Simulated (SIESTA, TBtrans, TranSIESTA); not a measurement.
# Transport through Pt(111) with the stacking steps - -, part 2 of 3

A study of how the conductance of Pt(111) with the stacking steps - - changes with the level of theory. The current runs along the third cell vector; the first and last atoms are layers of the leads.

SIESTA 5.4.2, TranSIESTA 5.4.2 and TBtrans 5.4.2; PBE, numerical atomic orbitals (DZP), PseudoDojo norm-conserving files converted to PSML; other levels are named step by step (the session's first sound run).

So far. Step 2 (Bulk run of the lead): SIESTA lists orbital radii in bohr. The longest on the lead's atoms, 6.39 bohr, is 3.38 Å, so two such orbitals overlap up to 6.77 Å; the nearest atoms of layers two apart are 9.31 Å apart. The projectors of the pseudopotentials let the Hamiltonian reach a little farther than the overlap. Step 3 (The junction at zero bias, case PBE, DZP): The open region is not held to a fixed charge; it ends 0.0011 electron over neutrality, which is small.

## 4. T(E) at 0 V, case PBE, DZP

This step: PBE, numerical atomic orbitals (DZP), PseudoDojo norm-conserving files converted to PSML; open system by non-equilibrium Green functions (TBtrans 5.4.2).

With the Hamiltonian fixed, the transmission follows on an energy grid along the real axis; no further self-consistency is needed.

File TBT.fdf:

```
TS.Voltage 0 eV
%block TBT.k
  18 0 0 0.0
  0 18 0 0.0
  0 0 1 0.0
%endblock TBT.k
%block TBT.Contour.line
  from -1.02 eV to 1.02 eV
  delta 0.04 eV
  method mid-rule
%endblock TBT.Contour.line
TBT.T.Bulk true
TBT.DOS.Gf true
TBT.T.Eig 0
TBT.Elecs.Eta 0.0001 eV
%include DEV.fdf
```

On the command line:

```sh
> OMP_NUM_THREADS=1 mpirun -n 8 tbtrans TBT.fdf > dzp.tbt0.out
```

The program printed:

```text
[set-up: chosen lines alone; mixer, timer, moment and ruler lines and repeats of a warning are left out throughout]
                           *  WELCOME TO TBtrans  *
reinit: Reading from file TBT.fdf
reinit: System Label: DEV
tbt: Number of transport k-points = 164
tbt: Electronic temperature (reference)             =  300.0000 K
tbt: No applied bias
tbt:           >> Electrodes <<
tbt: >> Left
tbt:   Chemical shift                               =    0.000000 eV
tbt:   Electronic temperature                       =  300.000000 K
tbt:   Electrode self-energy imaginary Eta          =  0.1000E-03 eV
tbt: >> Right
tbt:   Chemical shift                               =    0.000000 eV
tbt:   Electronic temperature                       =  300.000000 K
tbt:   Electrode self-energy imaginary Eta          =  0.1000E-03 eV
ts:              >> TBtrans contour <<
 Left principal cell is perfect!
 Right principal cell is perfect!
Region (10): [A]-device
  [ 4 -- 13 ]
  [ 1 -- 3 ]
  [ 4 -- 5 ]
  [ 14 -- 16 ]
  [ 12 -- 13 ]
Region (6): [TRI] device region
tbt: [memory] sum of electrode and sparse: 5.430 MB
tbt: Estimated file size of DEV.TBT.nc: 9.805 MB
[...]
Currents (ensure entire Fermi function window):
Left -> Right, V [V] / I [A]:  0.00000     V /  0.00000     A
Left -> Right, V [V] / P [W]:  0.00000     V /  0.00000     W
```

Run time: 19 s. Hardware: 8 MPI ranks of INTEL XEON PLATINUM 8581C at 2.30GHz (Emerald Rapids), shared host; peak memory 0.37 GiB.

This step gave:

| Property | Result |
| --- | --- |
| transmission at the Fermi level | 1.152 |
| open channels of the lead | 1.717 |
| conductance | 1.201 G₀ |
| conductance per area | 1.36e15 S/m² |

One spin. Table of transmission by energy, zero at the Fermi level:

| energy (eV) | transmission |
| --- | --- |
| -1.000 | 1.29 |
| -0.920 | 1.25 |
| -0.800 | 1.23 |
| -0.720 | 1.29 |
| -0.600 | 1.36 |
| -0.520 | 1.48 |
| -0.400 | 1.59 |
| -0.320 | 1.56 |
| -0.280 | 1.71 |
| -0.200 | 1.64 |
| -0.120 | 1.38 |
| 0.000 | 1.15 |
| 0.120 | 0.990 |
| 0.200 | 0.819 |
| 0.320 | 0.674 |
| 0.400 | 0.585 |
| 0.480 | 0.548 |
| 0.600 | 0.558 |
| 0.720 | 0.580 |
| 0.800 | 0.596 |
| 0.880 | 0.615 |
| 1.000 | 0.640 |

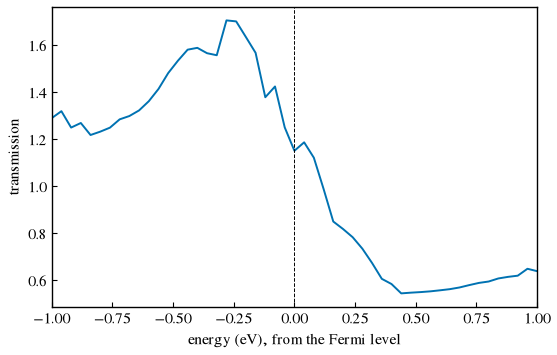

Transmission, plotted against energy.

At the mean Fermi level; k in fractions of b1, b2. Transmission by k, the first 40 of 164 rows:

| k1 | k2 | weight | t |
| --- | --- | --- | --- |
| -0.4444 | 3.74e-17 | 0.006173 | 2.666 |
| -0.3889 | 6.84e-18 | 0.006173 | 2.188 |
| -0.3333 | 1.17e-17 | 0.006173 | 1.939 |
| -0.2778 | 1.39e-17 | 0.006173 | 1.929 |
| -0.2222 | 1.87e-17 | 0.006173 | 1.856 |
| -0.1667 | 5.83e-18 | 0.006173 | 1.657 |
| -0.1111 | 9.34e-18 | 0.006173 | 1.352 |
| -0.05556 | 4.67e-18 | 0.006173 | 1.142 |
| 0 | 0 | 0.003086 | 0.1592 |
| 0.5 | -3.25e-17 | 0.003086 | 1.044 |
| -0.4444 | 0.05556 | 0.006173 | 0.6322 |
| -0.3889 | 0.05556 | 0.006173 | 0.737 |
| -0.3333 | 0.05556 | 0.006173 | 2.638 |
| -0.2778 | 0.05556 | 0.006173 | 1.709 |
| -0.2222 | 0.05556 | 0.006173 | 1.565 |
| -0.1667 | 0.05556 | 0.006173 | 0.6013 |
| -0.1111 | 0.05556 | 0.006173 | 0.8141 |
| -0.05556 | 0.05556 | 0.006173 | 0.9424 |
| 0 | 0.05556 | 0.006173 | 1.142 |
| 0.05556 | 0.05556 | 0.006173 | 1.142 |
| 0.1111 | 0.05556 | 0.006173 | 0.9424 |
| 0.1667 | 0.05556 | 0.006173 | 0.814 |
| 0.2222 | 0.05556 | 0.006173 | 0.6011 |
| 0.2778 | 0.05556 | 0.006173 | 1.565 |
| 0.3333 | 0.05556 | 0.006173 | 1.709 |
| 0.3889 | 0.05556 | 0.006173 | 2.638 |
| 0.4444 | 0.05556 | 0.006173 | 0.7366 |
| 0.5 | 0.05556 | 0.006173 | 0.6324 |
| -0.4444 | 0.1111 | 0.006173 | 0.01964 |
| -0.3889 | 0.1111 | 0.006173 | 1.25 |
| -0.3333 | 0.1111 | 0.006173 | 1.011 |
| -0.2778 | 0.1111 | 0.006173 | 1.37 |
| -0.2222 | 0.1111 | 0.006173 | 0.6312 |
| -0.1667 | 0.1111 | 0.006173 | 0.6233 |
| -0.1111 | 0.1111 | 0.006173 | 0.6371 |
| -0.05556 | 0.1111 | 0.006173 | 0.814 |
| 0 | 0.1111 | 0.006173 | 1.352 |
| 0.05556 | 0.1111 | 0.006173 | 0.9424 |
| 0.1111 | 0.1111 | 0.006173 | 1.352 |
| 0.1667 | 0.1111 | 0.006173 | 0.8141 |

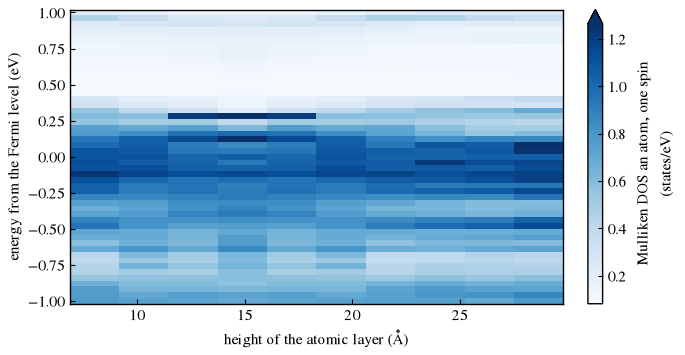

Mulliken DOS an atom, one spin over height of the atomic layer and energy from the Fermi level.

One spin. Table of open channels of the lead by energy, zero at the Fermi level:

| energy (eV) | open channels of the lead |
| --- | --- |
| -1.000 | 1.68 |
| -0.800 | 1.57 |
| -0.600 | 1.64 |
| -0.400 | 1.85 |
| -0.200 | 2.04 |
| 0.000 | 1.72 |
| 0.200 | 1.14 |
| 0.400 | 0.750 |
| 0.600 | 0.620 |
| 0.800 | 0.694 |
| 1.000 | 0.731 |

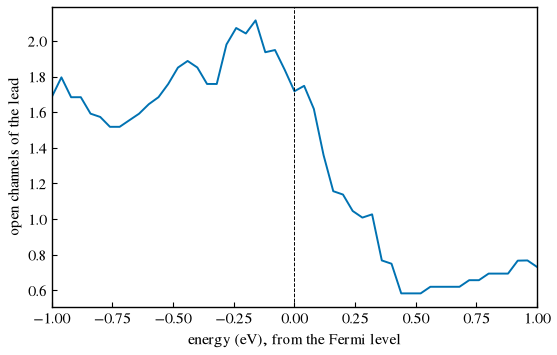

Open channels of the lead against energy.

The density of states, device has structure finer than the step of the table below, so its rows give means over 0.1 eV, whole bins alone (the curve runs from -1 to 1 eV). Peaks (eV: height): -0.48: 8.90, -0.12: 11.6, 0.28: 7.90, 0.96: 3.63.

One spin; device region. Table of density of states, device by energy, zero at the Fermi level; means over each step:

| energy (eV) | density of states, device (states/eV) |
| --- | --- |
| -0.9 | 6.61 |
| -0.8 | 5.25 |
| -0.7 | 5.27 |
| -0.6 | 6.68 |
| -0.5 | 7.84 |
| -0.4 | 7.80 |
| -0.3 | 8.23 |
| -0.2 | 9.93 |
| -0.1 | 11.0 |
| 0.0 | 10.6 |
| 0.1 | 9.92 |
| 0.2 | 6.71 |
| 0.3 | 5.49 |
| 0.4 | 2.14 |
| 0.5 | 0.931 |
| 0.6 | 1.10 |
| 0.7 | 1.28 |
| 0.8 | 1.59 |
| 0.9 | 2.36 |

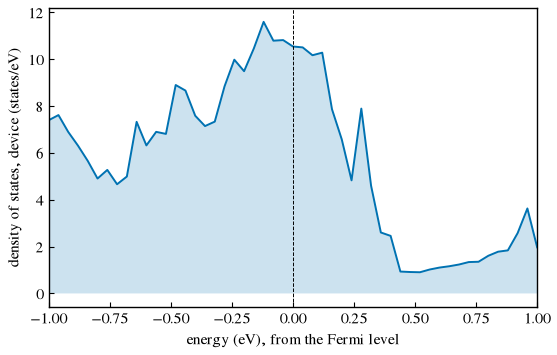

Density of states, device against energy.

The conductance is 1.20 G0. By hand: With G0 = 2e²/h = 77.48 µS, G = 1.20 × 77.48 µS = 93.1 µS, a resistance of 10.7 kΩ a cell. Per area that is a resistance of 7.3e-4 Ω µm², or 0.232 fΩ m² once the contact resistance of the lead's 1.758 channels (thermal mean) is taken off.

## 5. Self-consistent junction, 0 V, case periodic cell

This step: PBE, numerical atomic orbitals (DZP), PseudoDojo norm-conserving files converted to PSML; periodic run of the junction (SIESTA 5.4.2).

Changed here: periodic cell. A periodic run needs no contour and no self-energies in its cycle; at zero bias it agrees with the open one where the leads screen well.

File DEV.fdf:

```
SystemLabel DEV
NumberOfAtoms 16
NumberOfSpecies 1
%block ChemicalSpeciesLabel
  1 78 Pt
%endblock ChemicalSpeciesLabel
LatticeConstant 1.0 Ang
%block LatticeVectors
  2.807214 0.000000 0.000000
  1.403607 2.431119 0.000000
  0.000000 0.000000 36.673289
%endblock LatticeVectors
AtomicCoordinatesFormat Ang
%block AtomicCoordinatesAndAtomicSpecies
  0.000000 0.000000 1.146040 1
  1.403607 0.810373 3.438121 1
  2.807214 1.620746 5.730201 1
  0.000000 0.000000 8.022282 1
  1.403607 0.810373 10.314363 1
  2.807214 1.620746 12.606443 1
  1.403607 0.810373 14.898524 1
  0.000000 0.000000 17.190604 1
  1.403607 0.810373 19.482685 1
  2.807214 1.620746 21.774765 1
  0.000000 0.000000 24.066846 1
  1.403607 0.810373 26.358927 1
  2.807214 1.620746 28.651007 1
  0.000000 0.000000 30.943088 1
  1.403607 0.810373 33.235168 1
  2.807214 1.620746 35.527249 1
%endblock AtomicCoordinatesAndAtomicSpecies
XC.Functional GGA
XC.Authors PBE
PAO.BasisSize DZP
PAO.EnergyShift 0.01 Ry
PAO.SplitNorm 0.15
Mesh.Cutoff 300 Ry
ElectronicTemperature 300 K
Spin non-polarized
MaxSCFIterations 200
SCF.MustConverge true
SCF.DM.Tolerance 0.0001
SCF.H.Tolerance 0.001 eV
SCF.Mixer.Method Pulay
SCF.Mixer.Weight 0.05
SCF.Mixer.History 10
WriteMullikenPop 1
%block kgrid.MonkhorstPack
  10 0 0 0.0
  0 10 0 0.0
  0 0 2 0.0
%endblock kgrid.MonkhorstPack
%block TS.Elecs
  Left
  Right
%endblock TS.Elecs
%block TS.Elec.Left
  HS ELEC.TSHS
  DM-init bulk
  chemical-potential Left
  semi-inf-direction -A3
  electrode-position 1
  bulk true
  Eta 0.0001 eV
  Out-of-core true
  tbt.Out-of-core false
%endblock TS.Elec.Left
%block TS.Elec.Right
  HS ELEC.TSHS
  DM-init bulk
  chemical-potential Right
  semi-inf-direction +A3
  electrode-position end -1
  bulk true
  Eta 0.0001 eV
  Out-of-core true
  tbt.Out-of-core false
%endblock TS.Elec.Right
%block TS.ChemPots
  Left
  Right
%endblock TS.ChemPots
%block TS.ChemPot.Left
  mu V/2
  contour.eq
    begin
      C-Left
      T-Left
    end
%endblock TS.ChemPot.Left
%block TS.Contour.C-Left
  part circle
  from -120.0 eV + V/2 to -10 kT + V/2
  points 40
  method g-legendre
%endblock TS.Contour.C-Left
%block TS.Contour.T-Left
  part tail
  from prev to inf
  points 10
  method g-fermi
%endblock TS.Contour.T-Left
%block TS.ChemPot.Right
  mu -V/2
  contour.eq
    begin
      C-Right
      T-Right
    end
%endblock TS.ChemPot.Right
%block TS.Contour.C-Right
  part circle
  from -120.0 eV - V/2 to -10 kT - V/2
  points 40
  method g-legendre
%endblock TS.Contour.C-Right
%block TS.Contour.T-Right
  part tail
  from prev to inf
  points 10
  method g-fermi
%endblock TS.Contour.T-Right
TS.Elecs.Neglect.Principal true
TS.Contours.Eq.Pole 2.5 eV
%block TS.Contours.nEq
  neq
%endblock TS.Contours.nEq
%block TS.Contour.nEq.neq
  part line
  from -|V|/2 - 5 kT to |V|/2 + 5 kT
  delta 0.02 eV
  method mid-rule
%endblock TS.Contour.nEq.neq
Diag.ParallelOverK true
SaveElectrostaticPotential true
DM.UseSaveDM true
SolutionMethod diagon
TS.HS.Save true
```

On the command line:

```sh
> OMP_NUM_THREADS=1 mpirun -n 8 siesta DEV.fdf > periodic.scf0.out
```

The program printed:

```text
[...]
initatomlists: Number of atoms, orbitals, and projectors:     16   304   512
siesta: k-grid: Number of k-points = 116
Attempting to read DM from file... Failed...
InitMesh: MESH = 30 x 30 x 384 = 345600
[...]
iscf     Eharris(eV)        E_KS(eV)     FreeEng(eV)     dDmax    Ef(eV) dHmax(eV)
[...]
scf:   28   -56839.536902   -56839.536902   -56839.601975  0.000023 -2.036609  0.002528
   scf:   29   -56839.536907   -56839.536905   -56839.601976  0.000042 -2.036468  0.001555
   scf:   30   -56839.536907   -56839.536906   -56839.601976  0.000014 -2.036413  0.001076
   scf:   31   -56839.536907   -56839.536906   -56839.601976  0.000006 -2.036396  0.000765
[...]
SCF Convergence by DM+H criterion
max |DM_out - DM_in|         :     0.0000056161
max |H_out - H_in|      (eV) :     0.0007653990
SCF cycle converged after 31 iterations
siesta:         Total =  -56839.536906
siesta:         Fermi =      -2.036396
Job completed
```

Elapsed: 40 s, on 8 MPI ranks; peak memory 1.7 GiB.

Counted from each run's Fermi level, the end layer's on-site energies lie 0.0061 eV from those of the bulk electrode, a small step on average.

## 6. T(E) at 0 V, case periodic cell

This step: PBE, numerical atomic orbitals (DZP), PseudoDojo norm-conserving files converted to PSML; Hamiltonian of the periodic cell between leads' self-energies (TBtrans 5.4.2).

Edit TBT.fdf of step 4 so:

```diff
@@ -1,2 +1,3 @@
 TS.Voltage 0 eV
+TBT.HS DEV.TSHS
 %block TBT.k
```

On the command line:

```sh
> OMP_NUM_THREADS=1 mpirun -n 8 tbtrans TBT.fdf > periodic.tbt0.out
```

The program printed:

```text
[set-up: chosen lines alone; mixer, timer, moment and ruler lines and repeats of a warning are left out throughout]
                           *  WELCOME TO TBtrans  *
reinit: Reading from file TBT.fdf
reinit: System Label: DEV
tbt: Number of transport k-points = 164
tbt: Electronic temperature (reference)             =  300.0000 K
tbt: No applied bias
tbt:           >> Electrodes <<
tbt: >> Left
tbt:   Chemical shift                               =    0.000000 eV
tbt:   Electronic temperature                       =  300.000000 K
[...]
tbt:   Electronic temperature                       =  300.000000 K
tbt:   Electrode self-energy imaginary Eta          =  0.1000E-03 eV
ts:              >> TBtrans contour <<
 Left principal cell is perfect!
 Right principal cell is perfect!
Region (10): [A]-device
  [ 4 -- 13 ]
  [ 1 -- 3 ]
  [ 4 -- 5 ]
  [ 14 -- 16 ]
  [ 12 -- 13 ]
Region (6): [TRI] device region
tbt: [memory] sum of electrode and sparse: 5.430 MB
tbt: Estimated file size of DEV.TBT.nc: 9.805 MB
[...]
Currents (ensure entire Fermi function window):
Left -> Right, V [V] / I [A]:  0.00000     V /  0.00000     A
Left -> Right, V [V] / P [W]:  0.00000     V /  0.00000     W
```

It took 18 s on 8 MPI ranks; peak memory 0.37 GiB.

One spin. Table of transmission by energy, zero at the Fermi level:

| energy (eV) | transmission |
| --- | --- |
| -1.000 | 1.29 |
| -0.800 | 1.24 |
| -0.600 | 1.37 |
| -0.400 | 1.59 |
| -0.240 | 1.70 |
| -0.200 | 1.63 |
| 0.000 | 1.14 |
| 0.200 | 0.819 |
| 0.400 | 0.580 |
| 0.600 | 0.558 |
| 0.800 | 0.596 |
| 1.000 | 0.639 |

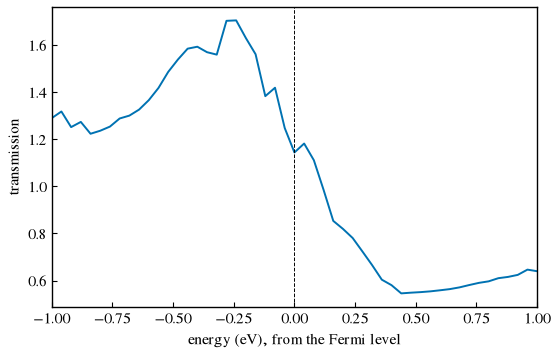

Transmission against energy.

The conductance is 1.20 G0, 0.52 % under that of the case PBE, DZP. Per area that is a resistance of 7.4e-4 Ω µm², or 0.236 fΩ m² once the contact resistance of the lead's 1.758 channels (thermal mean) is taken off.

## 7. The junction at zero bias, case two zetas on s and p semicore shells

This step: PBE, numerical atomic orbitals (DZP), PseudoDojo norm-conserving files converted to PSML; open system by non-equilibrium Green functions (TranSIESTA 5.4.2).

Changed here: two zetas on s and p semicore shells. A second zeta on the semicore shells lowers the energy and can shift d bands. The electrode was run again at this level first.

Edit DEV.fdf of step 5 so:

```diff
@@ -41,4 +41,6 @@
 SCF.MustConverge true
-SCF.DM.Tolerance 0.0001
-SCF.H.Tolerance 0.001 eV
+SCF.DM.Tolerance 0.002
+SCF.H.Tolerance 0.03 eV
+TS.SCF.DM.Tolerance 0.0001
+TS.SCF.H.Tolerance 2.205e-04 Ry
 SCF.Mixer.Method Pulay
@@ -47,2 +49,13 @@
 WriteMullikenPop 1
+%block PAO.Basis
+Pt 4
+  n=5 0 2
+    0.0 0.0
+  n=6 0 2 P 1
+    0.0 0.0
+  n=5 1 2
+    0.0 0.0
+  n=5 2 2
+    0.0 0.0
+%endblock PAO.Basis
 %block kgrid.MonkhorstPack
@@ -136,3 +149,5 @@
 DM.UseSaveDM true
-SolutionMethod diagon
-TS.HS.Save true
+SolutionMethod transiesta
+TS.Voltage 0 eV
+TS.SCF.dQ.Converge false
+TS.Contours.nEq.Eta 0.005 eV
```

On the command line:

```sh
> OMP_NUM_THREADS=1 mpirun -n 8 siesta DEV.fdf > semicore.scf0.out
```

The program printed:

```text
[...]
initatomlists: Number of atoms, orbitals, and projectors:     16   368   512
siesta: k-grid: Number of k-points = 116
ts: Voltage                                         =    0.0000 Volts
Attempting to read DM, EDM from TSDE file... Failed...
Attempting to read DM from file... Failed...
InitMesh: MESH = 30 x 30 x 384 = 345600
[...]
iscf     Eharris(eV)        E_KS(eV)     FreeEng(eV)     dDmax    Ef(eV) dHmax(eV)
[...]
ts-scf:   15   -64229.600412   -64229.562261   -64229.562261  0.000410 -3.215145  0.036931
[...]
ts-scf:   17   -64229.542622   -64229.547049   -64229.547049  0.000028 -3.215145  0.004074
ts-q:   179.635    53.635     0.366    53.635     0.365  0.935E-03
ts-scf:   18   -64229.525766   -64229.536450   -64229.536450  0.000063 -3.215145  0.002063
[...]
SCF Convergence by DM+H criterion
max |DM_out - DM_in|         :     0.0000625870
max |H_out - H_in|      (eV) :     0.0020631657
     Q(TS) - Q(dev)          :     0.0009351773
SCF cycle converged after 18 iterations
Total charge                  [Q]  :    288.00094
Excess charge                [dQ]  :  9.35177E-04
siesta:         Total =  -56842.373510
siesta:         Fermi =      -3.215145
Job completed
```

Run time: 80 s. Hardware: 8 MPI ranks; peak memory 1.7 GiB.

The open region is not held to a fixed charge; it ends 9.3e-4 electron over neutrality, which is small.

## 8. T(E) at 0 V, case two zetas on s and p semicore shells

This step: PBE, numerical atomic orbitals (DZP), PseudoDojo norm-conserving files converted to PSML; open system by non-equilibrium Green functions (TBtrans 5.4.2).

Edit TBT.fdf of step 6 so:

```diff
@@ -1,3 +1,2 @@
 TS.Voltage 0 eV
-TBT.HS DEV.TSHS
 %block TBT.k
```

On the command line:

```sh
> OMP_NUM_THREADS=1 mpirun -n 8 tbtrans TBT.fdf > semicore.tbt0.out
```

The program printed:

```text
[set-up: chosen lines alone; mixer, timer, moment and ruler lines and repeats of a warning are left out throughout]
                           *  WELCOME TO TBtrans  *
reinit: Reading from file TBT.fdf
reinit: System Label: DEV
tbt: Number of transport k-points = 164
tbt: Electronic temperature (reference)             =  300.0000 K
tbt: No applied bias
tbt:           >> Electrodes <<
tbt: >> Left
tbt:   Chemical shift                               =    0.000000 eV
tbt:   Electronic temperature                       =  300.000000 K
[...]
tbt:   Electronic temperature                       =  300.000000 K
tbt:   Electrode self-energy imaginary Eta          =  0.1000E-03 eV
ts:              >> TBtrans contour <<
 Left principal cell is perfect!
 Right principal cell is perfect!
Region (10): [A]-device
  [ 4 -- 13 ]
  [ 1 -- 3 ]
  [ 4 -- 5 ]
  [ 14 -- 16 ]
  [ 12 -- 13 ]
Region (6): [TRI] device region
tbt: [memory] sum of electrode and sparse: 6.070 MB
tbt: Estimated file size of DEV.TBT.nc: 11.847 MB
[...]
Currents (ensure entire Fermi function window):
Left -> Right, V [V] / I [A]:  0.00000     V /  0.00000     A
Left -> Right, V [V] / P [W]:  0.00000     V /  0.00000     W
```

It took 27 s on 8 MPI ranks; peak memory 0.38 GiB.

One spin. Transmission against energy, zero at the Fermi level:

| energy (eV) | transmission |
| --- | --- |
| -1.000 | 1.28 |
| -0.800 | 1.23 |
| -0.600 | 1.37 |
| -0.400 | 1.58 |
| -0.240 | 1.70 |
| -0.200 | 1.67 |
| 0.000 | 1.19 |
| 0.200 | 0.866 |
| 0.400 | 0.591 |
| 0.600 | 0.560 |
| 0.800 | 0.599 |
| 1.000 | 0.633 |

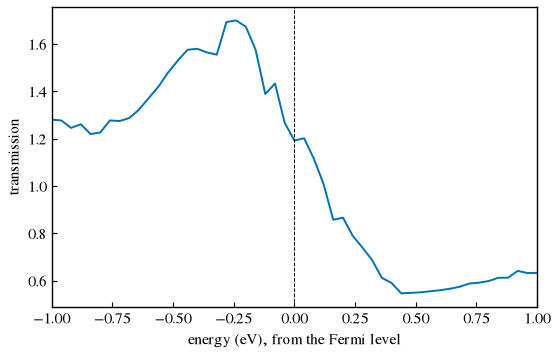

Transmission, plotted against energy.

The conductance is 1.22 G0, 1.8 % over that of the case PBE, DZP. Per area that is a resistance of 7.2e-4 Ω µm², or 0.225 fΩ m² once the contact resistance of the lead's 1.781 channels (thermal mean) is taken off.

## 9. Self-consistent junction, 0 V, case basis TZP

This step: PBE, numerical atomic orbitals (TZP), PseudoDojo norm-conserving files converted to PSML; open system by non-equilibrium Green functions (TranSIESTA 5.4.2).

Changed here: basis TZP. A smaller basis is cheaper as a rule and a larger one more complete; the conductance shows what that is worth. The electrode was run again at this level first.

Edit DEV.fdf of step 7 so:

```diff
@@ -33,3 +33,3 @@
 XC.Authors PBE
-PAO.BasisSize DZP
+PAO.BasisSize TZP
 PAO.EnergyShift 0.01 Ry
@@ -49,13 +49,2 @@
 WriteMullikenPop 1
-%block PAO.Basis
-Pt 4
-  n=5 0 2
-    0.0 0.0
-  n=6 0 2 P 1
-    0.0 0.0
-  n=5 1 2
-    0.0 0.0
-  n=5 2 2
-    0.0 0.0
-%endblock PAO.Basis
 %block kgrid.MonkhorstPack
```

On the command line:

```sh
> OMP_NUM_THREADS=1 mpirun -n 8 siesta DEV.fdf > tzp.scf0.out
```

The program printed:

```text
[...]
initatomlists: Number of atoms, orbitals, and projectors:     16   400   512
siesta: k-grid: Number of k-points = 116
ts: Voltage                                         =    0.0000 Volts
Attempting to read DM, EDM from TSDE file... Failed...
Attempting to read DM from file... Failed...
InitMesh: MESH = 30 x 30 x 384 = 345600
[...]
iscf     Eharris(eV)        E_KS(eV)     FreeEng(eV)     dDmax    Ef(eV) dHmax(eV)
[...]
ts-scf:   15   -64202.405135   -64202.395886   -64202.395886  0.000158 -3.303152  0.016323
[...]
ts-scf:   17   -64202.387373   -64202.389515   -64202.389515  0.000043 -3.303152  0.003658
ts-q:   179.435    53.435     0.566    53.435     0.565  0.997E-03
ts-scf:   18   -64202.381557   -64202.385544   -64202.385544  0.000052 -3.303152  0.002208
[...]
SCF Convergence by DM+H criterion
max |DM_out - DM_in|         :     0.0000523354
max |H_out - H_in|      (eV) :     0.0022084543
     Q(TS) - Q(dev)          :     0.0009966475
SCF cycle converged after 18 iterations
Total charge                  [Q]  :    288.00100
Excess charge                [dQ]  :  9.96647E-04
siesta:         Total =  -56840.956382
siesta:         Fermi =      -3.303152
Job completed
```

It took 96 s on 8 MPI ranks; peak memory 1.9 GiB.

The open region is not held to a fixed charge; it ends 1.0e-3 electron over neutrality, which is small.

[end of part 2 of 3]

[Logs are printed without paths, hosts, clocks, repeated set-up lines and the standing remarks that a program may print on its own settings, such as how far it seeks lower states.]

[Hosts, paths, dates, database ids (printed as entryN), source tags and the programs' standing remarks are cut or masked in the printed files.]

[The hand estimate by Mott's formula is printed only where it lies within 25 % of the full integral.]
